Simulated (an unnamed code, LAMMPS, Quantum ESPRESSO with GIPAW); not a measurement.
# 11B and 17O NMR of a model of borate glass, part 3 of 3

LAMMPS, the unnamed code and Quantum ESPRESSO with GIPAW; PBE.

So far. Step 3 (Field gradients): The largest coupling is 7.4 MHz, on O21 (bridging B-O-B).

### 5. Magnetic response

Level of this step: DFT, PBE, plane-wave PAW (pslibrary 1.0.0 recipes), scalar-relativistic, GIPAW shieldings (Quantum ESPRESSO with GIPAW).

A weak, long-wave magnetic field induces currents, and the field that they make at each nucleus is its shielding.

nmr.in

```
&inputgipaw
  job = 'nmr'
  prefix = 'x'
  tmp_dir = './tmp/'
  restart_mode = 'from_scratch'
  verbosity = 'low'
  q_gipaw = 0.01
  spline_ps = .true.
  conv_threshold = 1.0d-12
  use_nmr_macroscopic_shape = .false.
  pawproj(1) = .true.
  pawproj(2) = .true.
  pawproj(3) = .true.
/
```

The run is started by

```sh
$ mpirun -np 4 gipaw.x -in nmr.in > nmr.out
```

Output:

```text
[banner, memory and clock lines left out]
[a note of our patched build left out]

     Parallelizing q-star over 1 images

     IMPORTANT: XC functional enforced from input :
     Exchange-correlation= PBE
                           (   1   4   3   4   0   0   0)
     Any further DFT definition will be discarded
     Please, verify this is what you really want

     Check: negative core charge=   -0.000004

     negative rho (up, down):  4.514E-05 0.000E+00
[...]
projs nearly linearly dependent: l=0  n1,n2= 1, 2  s=  0.99585241
[...]
alpha_pv=     57.2526 eV

     spline_ps is .false., expect some extrapolation errors

     q-space interpolation up to    60.00 Rydberg

     GIPAW job: nmr
     NMR macroscopic correction: no
[...]
Computing the magnetic susceptibility     isolve=0    ethr=  0.1000E-11
     Starting from scratch
     k-point #    1 of     4      pool #  1
[...]
End of magnetic susceptibility calculation

     f-sum rule (1st term):
          -164.4729         -0.0075         -0.0019
            -0.0068       -164.4591          0.0018
            -0.0012          0.0022       -164.4702

     f-sum rule (2nd term):
            -2.9555          0.0090          0.0010
             0.0087         -2.9681         -0.0019
             0.0007         -0.0026         -2.9512

     f-sum rule (should be  -167.4216):
          -167.4284          0.0016         -0.0009
             0.0018       -167.4272         -0.0001
            -0.0006         -0.0004       -167.4215

[... susceptibilities left out ...]
     Contributions to the NMR chemical shifts: -------------------------------

     Macroscopic shape contribution in ppm:                    0.00
             0.0000          0.0000          0.0000
             0.0000          0.0000          0.0000
             0.0000          0.0000          0.0000

     Core contribution in ppm:

     Atom  1  B   pos: (  0.716671  0.129687  0.682210)  core sigma:         165.26
     Atom  2  B   pos: (  0.432557  0.770084  0.393261)  core sigma:         165.26
     Atom  3  B   pos: (  0.416104  0.988105  0.145471)  core sigma:         165.26
     Atom  4  B   pos: (  0.431277  0.262364  0.865816)  core sigma:         165.26
     Atom  5  B   pos: (  0.619480  0.566194  0.024046)  core sigma:         165.26
     Atom  6  B   pos: (  0.434951  0.782322  0.710313)  core sigma:         165.26
     Atom  7  B   pos: (  0.139860  0.279519  0.680527)  core sigma:         165.26
     Atom  8  B   pos: (  0.165399  0.968182  0.826515)  core sigma:         165.26
     Atom  9  K   pos: (  1.041480  0.825556  0.479324)  core sigma:        1193.41
     Atom 10  K   pos: (  1.196604  0.703489  0.003052)  core sigma:        1193.41
     Atom 11  K   pos: (  0.797538  0.922103  0.125893)  core sigma:        1193.41
     Atom 12  K   pos: (  0.412471  0.311456  0.397074)  core sigma:        1193.41
     Atom 13  K   pos: ( -0.083623  0.193479  0.279948)  core sigma:        1193.41
     Atom 14  K   pos: (  0.752384  0.494448  0.638671)  core sigma:        1193.41
     Atom 15  O   pos: (  0.717201  0.162200  0.512076)  core sigma:         271.07
     Atom 16  O   pos: (  0.032406  0.178581  0.787427)  core sigma:         271.07
     Atom 17  O   pos: (  0.523375  0.751982  0.556790)  core sigma:         271.07
     Atom 18  O   pos: (  0.286337  0.878187  0.702969)  core sigma:         271.07
     Atom 19  O   pos: (  0.780541  0.589515  0.080619)  core sigma:         271.07
[...]
Atom 29  O   pos: (  0.312057  0.312609  0.728572)  core sigma:         271.07

     Bare contribution in ppm:

     Atom  1  B   pos: (  0.716671  0.129687  0.682210)  bare sigma:         -55.35
[...]
Atom  2  B   pos: (  0.432557  0.770084  0.393261)  bare sigma:         -56.41
[...]
Atom  3  B   pos: (  0.416104  0.988105  0.145471)  bare sigma:         -54.34
[...]
Atom  5  B   pos: (  0.619480  0.566194  0.024046)  Total sigma:          71.10
[...]
B       5    anisotropy:     56.03    eta:    0.8453
[...]
Atom  6  B   pos: (  0.434951  0.782322  0.710313)  Total sigma:          74.28
[...]
B       6    anisotropy:      6.85    eta:    0.5536
[...]
Atom  7  B   pos: (  0.139860  0.279519  0.680527)  Total sigma:          69.58
[...]
B       7    anisotropy:     33.92    eta:    0.9333
[...]
Atom  8  B   pos: (  0.165399  0.968182  0.826515)  Total sigma:          86.41
[...]
B       8    anisotropy:     -8.93    eta:    0.6293
[...]
Atom  9  K   pos: (  1.041480  0.825556  0.479324)  Total sigma:        1162.40
[...]
K       9    anisotropy:     62.28    eta:    0.9148
[...]
Atom 10  K   pos: (  1.196604  0.703489  0.003052)  Total sigma:        1202.54
[...]
K      10    anisotropy:     28.92    eta:    0.5886
[...]
Atom 11  K   pos: (  0.797538  0.922103  0.125893)  Total sigma:        1180.25
[...]
K      11    anisotropy:     59.08    eta:    0.2012
[...]
Atom 12  K   pos: (  0.412471  0.311456  0.397074)  Total sigma:        1178.21
[...]
K      12    anisotropy:     34.77    eta:    0.4930
[...]
Atom 13  K   pos: ( -0.083623  0.193479  0.279948)  Total sigma:        1188.59
[...]
K      13    anisotropy:    -34.95    eta:    0.6438
[...]
Atom 14  K   pos: (  0.752384  0.494448  0.638671)  Total sigma:        1153.14
[...]
K      14    anisotropy:     46.84    eta:    0.5436
[...]
Atom 15  O   pos: (  0.717201  0.162200  0.512076)  Total sigma:          99.10
[...]
O      15    anisotropy:    180.03    eta:    0.7721
[...]
Atom 16  O   pos: (  0.032406  0.178581  0.787427)  Total sigma:         170.79
[...]
O      16    anisotropy:     91.75    eta:    0.7695
[...]
Atom 17  O   pos: (  0.523375  0.751982  0.556790)  Total sigma:         147.02
[...]
O      17    anisotropy:    -64.40    eta:    0.5430
[...]
Atom 18  O   pos: (  0.286337  0.878187  0.702969)  Total sigma:         149.61
[...]
O      18    anisotropy:    -97.74    eta:    0.9549
[...]
Atom 19  O   pos: (  0.780541  0.589515  0.080619)  Total sigma:          87.75
[...]
O      19    anisotropy:    178.03    eta:    0.4716
[...]
Atom 20  O   pos: (  0.326047  0.649779  0.339459)  Total sigma:          72.08
[...]
O      20    anisotropy:    224.73    eta:    0.6947
[...]
Atom 21  O   pos: (  0.588868  0.177987  0.801408)  Total sigma:         142.35
[...]
O      21    anisotropy:    -89.89    eta:    0.9734
[...]
Atom 22  O   pos: (  0.521770  0.416182  0.043870)  Total sigma:         153.66
[...]
O      22    anisotropy:    -87.01    eta:    0.7477
[...]
Atom 23  O   pos: (  0.391468  0.142152  0.075838)  Total sigma:         144.60
[...]
O      23    anisotropy:    132.41    eta:    0.6347
[...]
Atom 24  O   pos: (  0.258643  0.933974  0.085014)  Total sigma:         143.77
[...]
O      24    anisotropy:   -121.29    eta:    0.7731
[...]
Atom 25  O   pos: (  0.073270  0.360187  0.541241)  Total sigma:          83.72
[...]
O      25    anisotropy:    188.74    eta:    0.3377
[...]
Atom 26  O   pos: (  0.494800  0.711623  0.862870)  Total sigma:         149.22
[...]
O      26    anisotropy:    -59.07    eta:    0.4034
[...]
Atom 27  O   pos: (  0.480291  0.922610  0.303292)  Total sigma:         143.79
[...]
O      27    anisotropy:   -113.27    eta:    0.9550
[...]
Atom 28  O   pos: (  0.982770  1.013240  0.771568)  Total sigma:         158.76
[...]
O      28    anisotropy:    -56.57    eta:    0.3897
[...]
Atom 29  O   pos: (  0.312057  0.312609  0.728572)  Total sigma:         147.60
[...]
O      29    anisotropy:    -87.25    eta:    0.9115
[...]
```

This build of gipaw.x prints that it isn't audited and that its numbers are no references by themselves.

The f-sum rule, a check on cutoff and mesh, is missed by at most 0.0068 electrons on its diagonal, or 2.3e-4 an atom.

### 6. Sites, surroundings and shifts

To read the numbers as a spectroscopist would, each atom is sorted by its first and second neighbours.

To turn shieldings into shifts, lines fitted to measured solids are used. 11B: δ = (94.1 − σ) / 0.982, zero at BF3·OEt2, fitted to 4 measured sites in BN, Ca(BH4)2, CaB2Si2O8 and Na2Al2B2O7, with a scatter of 0.19 ppm (standard error over the points kept). Those crystals were relaxed in atoms and cell by the unnamed code on the PAW set used for this model (soft_1). The σ that goes into the line is σ_iso plus the shape term of a spherical sample, 8.0 ppm here. NaBH4 (an ordered model of a disordered phase, 8 ppm off the line) was left out of the boron fit.

The shieldings hold no macroscopic shape term. Neighbours count within bond cut-offs, each next neighbour once, also across a shared edge; Qn counts bridges to any network cation, and angles are those at anions between two network cations; modifiers count anions within a fixed reach (Li 2.6, Na and Ca 3.0, Sr 3.2, Ba 3.4, K 3.45 Å to O), and bonds to H stay out of an anion's mean; (×n) marks like atoms. Qn is a tetrahedron with n bridging anions; a number in brackets is a coordination number. C_Q is for 11B, 17O and 39K.

```csv
atom,surroundings,further,mean bond (Å),bridge angle (°),σ_iso (ppm),span (ppm),δ_iso (ppm),C_Q (MHz),η_Q
B1,B[3],next 2 B,1.397,139,70.4,63.5,15.9,2.28,0.55
B2,B[3],next 2 B,1.394,124,68.9,74.1,17.5,2.37,0.63
B3,B[3],next 3 B,1.382,136,72.4,24.0,13.9,2.30,0.12
B4,B[4],next 4 B,1.485,148,89.4,9.2,-3.4,-0.48,0.69
B5,B[3],next 2 B,1.392,144,71.1,71.8,15.2,2.24,0.83
B6,B[3],next 3 B,1.380,135,74.3,8.1,12.0,2.13,0.21
B7,B[3],next 2 B,1.387,134,69.6,44.5,16.8,2.42,0.54
B8,B[4],next 4 B,1.487,128,86.4,10.8,-0.3,0.44,0.48
K9,K[5],-,2.698,-,1162.4,81.3,-,-7.14,0.65
K10,K[8],-,2.940,-,1202.5,34.6,-,2.84,0.65
K11,K[6],-,2.754,-,1180.3,63.0,-,4.87,0.59
K12,K[7],-,2.827,-,1178.2,40.5,-,5.00,0.36
K13,K[6],-,2.986,-,1188.6,42.4,-,-3.66,0.87
K14,K[8],-,2.909,-,1153.1,55.3,-,-4.93,0.18
O15,non-bridging B-O,near 4 K,1.340,-,99.1,226.4,-,4.48,0.34
O16,bridging B-O-B,near 2 K,1.430,129,170.8,115.3,-,-6.65,0.84
O17,bridging B-O-B,near 1 K,1.422,119,147.0,76.1,-,-5.70,0.56
O18,bridging B-O-B,near 2 K,1.438,138,149.6,128.8,-,-6.23,0.37
O19,non-bridging B-O,near 4 K,1.333,-,87.8,206.0,-,4.99,0.10
O20,non-bridging B-O,near 3 K,1.311,-,72.1,276.8,-,4.94,0.02
O21,bridging B-O-B,near 2 K,1.436,158,142.3,119.1,-,-7.36,0.49
O22,bridging B-O-B,near 4 K,1.450,139,153.7,108.7,-,-7.01,0.78
O23,bridging B-O-B,near 2 K,1.435,158,144.6,160.4,-,-7.15,0.63
O24,bridging B-O-B,near 2 K,1.435,122,143.8,152.5,-,-5.37,0.54
O25,non-bridging B-O,near 4 K,1.347,-,83.7,210.0,-,5.07,0.14
O26,bridging B-O-B,near 3 K,1.415,148,149.2,67.0,-,-6.87,0.36
O27,bridging B-O-B,near 2 K,1.415,129,143.8,149.3,-,-5.75,0.53
O28,bridging B-O-B,near 3 K,1.470,121,158.8,63.9,-,-6.22,0.93
O29,bridging B-O-B,near 2 K,1.433,138,147.6,113.8,-,-6.42,0.22
```

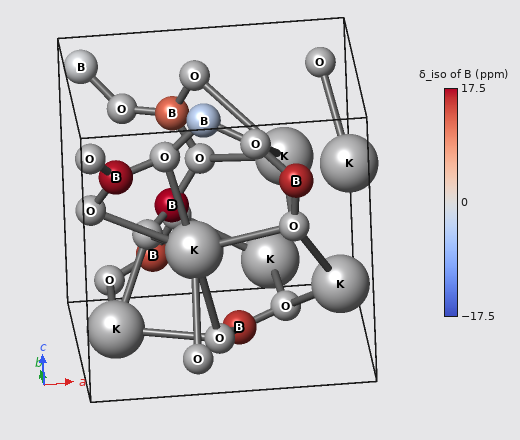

The B atoms coloured by δ_iso.

Gathered by surroundings (P_Q = |C_Q| (1 + η²/3)^½):

```csv
nucleus,surroundings,atoms,scale,mean (ppm),range (ppm),mean P_Q (MHz)
11B,B[3],6,δ_iso,15.2,12.0 to 17.5,2.40
11B,B[4],2,δ_iso,-1.9,-3.4 to -0.3,0.48
17O,non-bridging B-O,4,σ_iso,85.7,72.1 to 99.1,4.90
17O,bridging B-O-B,11,σ_iso,150.1,142.3 to 170.8,6.81
39K,K[5],1,σ_iso,1162.4,-,7.63
39K,K[8],2,σ_iso,1177.8,1153.1 to 1202.5,3.99
39K,K[7],1,σ_iso,1178.2,-,5.11
39K,K[6],2,σ_iso,1184.4,1180.3 to 1188.6,4.62
```

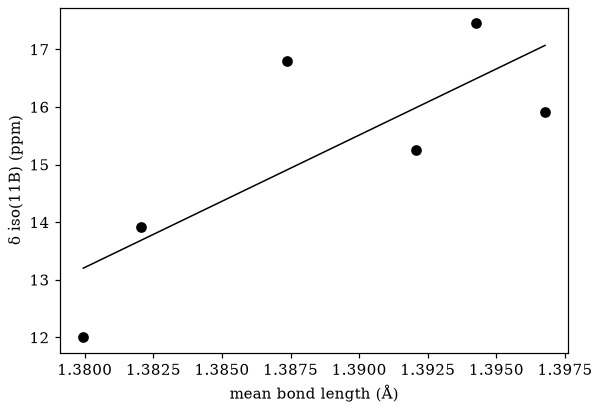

δ_iso of the B[3] sites against their mean bond length, with a straight-line fit.

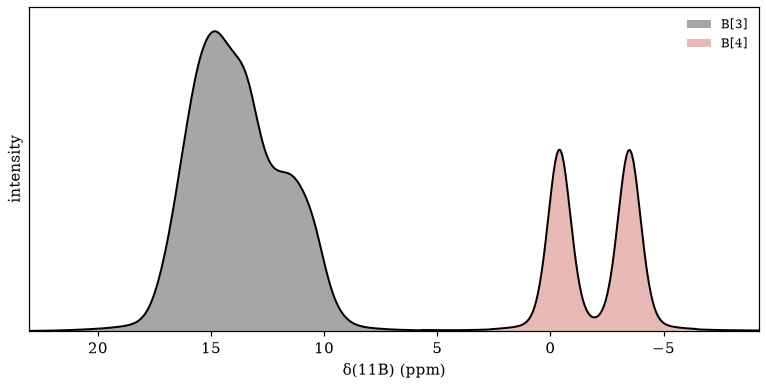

Simulated spectrum: 11B fast MAS, 23.5 T (321.1 MHz), central transition to second order, lines broadened by 1.2 ppm; rigid lattice, with dipolar and J couplings and satellite transitions left out. Well-separated maxima, weaker and overlapping ones left out (ppm: height): 14.9: 1.00, -0.4: 0.60, -3.5: 0.60.

### 7. What the settings change

One setting is changed on the same model to see how far the values hang on it.

Mean and r.m.s. change of σ_iso (ppm) by element against the run above.

```csv
run,B mean,B r.m.s.,O mean,O r.m.s.,K mean,K r.m.s.
"atoms and cell as quenched, not relaxed by DFT",+3.2,3.7,-1.6,15.0,+24.7,29.5
```

### 8. Results

```json
{"non-bridging anions per network cation": "0.50", "share of four-coordinate boron": "2 of 8", "11B, B with 3 neighbours": "6 atoms, mean δ_iso 15.2 ppm, mean P_Q 2.40 MHz", "11B, B with 4 neighbours": "2 atoms, mean δ_iso -1.9 ppm, mean P_Q 0.48 MHz", "17O, non-bridging B-O": "4 atoms, mean σ_iso 85.7 ppm, mean P_Q 4.90 MHz", "17O, bridging B-O-B": "11 atoms, mean σ_iso 150.1 ppm, mean P_Q 6.81 MHz", "39K, K with 5 neighbours": "1 atom, mean σ_iso 1162.4 ppm, mean P_Q 7.63 MHz", "39K, K with 8 neighbours": "2 atoms, mean σ_iso 1177.8 ppm, mean P_Q 3.99 MHz", "39K, K with 7 neighbours": "1 atom, mean σ_iso 1178.2 ppm, mean P_Q 5.11 MHz", "39K, K with 6 neighbours": "2 atoms, mean σ_iso 1184.4 ppm, mean P_Q 4.62 MHz"}
```

What this shows: The 29 atoms fall into 8 classes of surroundings; 11B covers δ_iso -3.4 to 17.5 ppm over B[3] and B[4]. Higher coordination shields B: the mean shift drops by 17 ppm for each further neighbour. Planar BO3 has the far larger coupling (P_Q 2.4 against 0.5 MHz), which broadens its line and pulls it towards the narrow BO4 line, the more so the weaker the magnet. Non-bridging oxygens have smaller couplings than bridging ones (mean P_Q 4.9 against 6.8 MHz), as their bonds to the modifiers are more ionic. The 39K classes overlap, and bond length explains only part of their spread (correlation with the shift (read from the shieldings) -0.44 over 6 atoms). Over the 6 sites of class B[3], δ_iso rises with the mean bond length, by 2.3 ppm for each 0.01 Å (correlation +0.78; few points, so a rough guide). The cell shrank by 4.6 % in volume. With atoms and cell as quenched, not relaxed by DFT the shieldings of K move most, by 29.5 ppm r.m.s. Not shown: 1 further run without a result: gipaw.x (a loose SCF threshold) reached its time limit. The shares of structural units belong to this one small cell, cooled at 100 K/ps, and are not those of a real glass; strain and the lack of motion tend to raise C_Q of tetrahedral and modifier sites. In tests on four oxide crystals this set-up gave field gradients 4 to 9 % above those of a second PAW code at oxygen, and 6 % below at Al in corundum. The k mesh (2×2×2, shifted) is coarse and was not converged for this cell.

[Banner, clock, file and message-heading lines were taken out of the pw.x and gipaw.x logs.]

[Logs are printed without paths, hosts, clocks, repeated set-up lines and the standing remarks that a program may print on its own settings, such as how far it seeks lower states.]

[Hosts, paths, dates, database ids (printed as entryN), source tags and the programs' standing remarks are cut or masked in the printed files.]

[Where a shifted k mesh is named, it is that of the shielding runs; field gradients and relaxations by the unnamed code can have run on the unshifted mesh.]

[This study's Quantum ESPRESSO runs used a patched development version (8.0dev).]
